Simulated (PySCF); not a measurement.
C$_{7}$H$_{12}$OSi

Input

```
{"job": {"kind": "nmr", "xc": "PBE0", "basis": "pcSseg-1"}, "charge": 0, "multiplicity": 1}
C      2.944332    -0.298927    -0.767700
C      1.661345    -0.477126    -0.506089
C      0.857790     0.384173     0.402553
C     -0.096861    -0.427982     1.291515
C     -1.491213    -0.499015     0.641003
C     -1.409792    -1.404762    -0.550198
O     -1.439756    -1.043717    -1.694173
C     -1.879601     0.912473     0.211493
Si    -0.285320     1.598584    -0.569734
H      3.507382     0.500394    -0.313614
H      3.484027    -0.934996    -1.447875
H      1.124308    -1.285430    -0.984600
H      1.550366     0.943614     1.036030
H     -0.204994     0.073968     2.254739
H      0.296294    -1.430312     1.479926
H     -2.202356    -0.936603     1.351637
H     -1.299268    -2.478516    -0.292712
H     -2.728105     0.883908    -0.467883
H     -2.178335     1.491293     1.084928
H     -0.036042     2.981696    -0.144056
H     -0.183118     1.464222    -2.015659
```

Launched as:

```sh
OMP_NUM_THREADS=1 python probes_run.py task.json out
```

Geometry: GFN2-xTB.

Theory: PBE0/pcSseg-1, SCF density, gas phase, non-relativistic in PySCF.

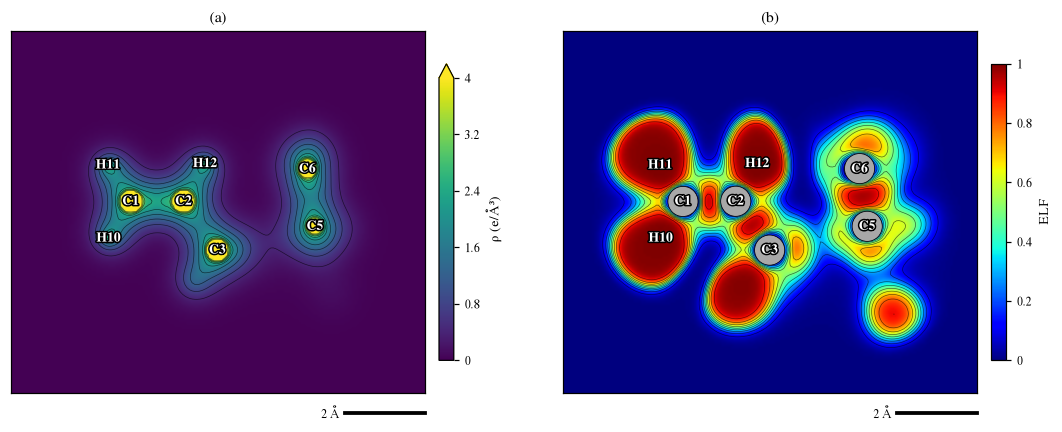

Figure 1. (a) electron density; (b) ELF on the plane of atoms C3, C2 and H12. Grey discs cover the atomic cores in the ELF map.

**Interpret the plot.**

The plane passes through C and H nuclei.
C–C (1.32 Å): the density is about 2.3 e/Å³ at the midpoint; the ELF peaks at about 0.95 between the atoms; a short, multiple covalent bond.
C–H (1.08 Å): ρ is about 2 e/Å³ halfway; the ELF climbs to about 1 towards the hydrogen, as it does in any bond to H; a covalent bond by its length.
C–C (1.49 Å): ρ at the midpoint is about 1.7 e/Å³; the ELF peaks at about 0.95 between the atoms; a covalent bond.

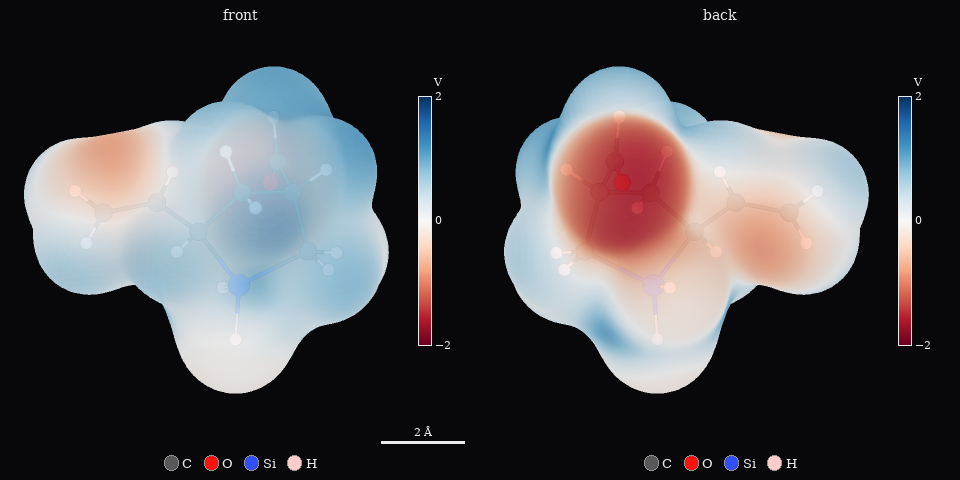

Figure 2. The electrostatic potential painted on the density surface at 0.002 e/bohr³, seen from the front and from behind; red is negative and blue positive.

**Where is the surface potential most negative and most positive?**

The most negative region (about −1.6 V) lies over O7, the most positive (about +1.1 V) over C6, Si9, H16 and H17. O7 is a likely acceptor of a hydrogen bond.

Timing: the PBE0/pcSseg-1 NMR shielding run behind this (21 atoms in its input) took 88 s (wall time) on one thread of Arm Neoverse N1, with a peak memory of 1 GiB. The host was shared with other jobs, which can slow a run.
